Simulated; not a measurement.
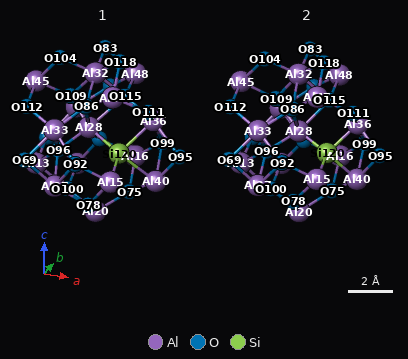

Two geometries of a defect cell of composition Al₄₈O₇₁Si (cell charge −1), drawn at one scale. One is the start of a relaxation, the other its converged end. A ball-and-stick model of the atoms within 4.2 Å of the atom that moves most (axes of the cell of the calculation (origin shifted)), seen slightly off an axis.

Computed with an electronic-structure code, DFT, PBEsol, PAW, plane waves. Settings: plane-wave cutoff 420 eV; k-point mesh 1 × 1 × 1; mesh shifted by (0.25, 0.25, 0.25); collinear spin; atoms relaxed in a fixed cell; force threshold 0.03 eV/Å; at most 80 steps.

Q: Which of the two is the end point?

A: Structure 1 is the relaxed one. The largest move is that of an Al atom, 0.37 Å roughly along [−3 0 1]. Largest moves by element: Al 0.37 Å, O 0.23 Å, Si 0.21 Å. The lattice vectors keep their values. Some distances before and after: Al–O 1.895 → 2.240 Å, Al–Si 1.833 → 2.125 Å, Al–Si 1.968 → 2.236 Å, Al–O 2.005 → 2.243 Å. Bond angles that change, for instance: Al–O–Al 130.2° → 141.8°, O–Al–Si 101.5° → 91.5°, O–Al–Si 92.1° → 82.2°. After 5 geometry steps the energy has fallen by 7.243 eV per cell of the calculation. Largest force component: 10 eV/Å at the start, 0.0089 eV/Å at the end.

Limits of the set-up: the cell is charged, on a uniform background, and energies carry no finite-size correction.

Cost: the PBEsol relaxation behind this (120 atoms in its input) needed 7.7 s of wall time on one NVIDIA GB200 GPU, with 8 threads of Arm Neoverse V2. Command: `dft run in.yaml --threads 8 --pin off --max-ram 118750MiB --runs-dir r --events-out ev --progress --plain --backend cuda --devices 0, --max-vram 170GiB`. The host was shared, so the time is rough. The program was a development build.
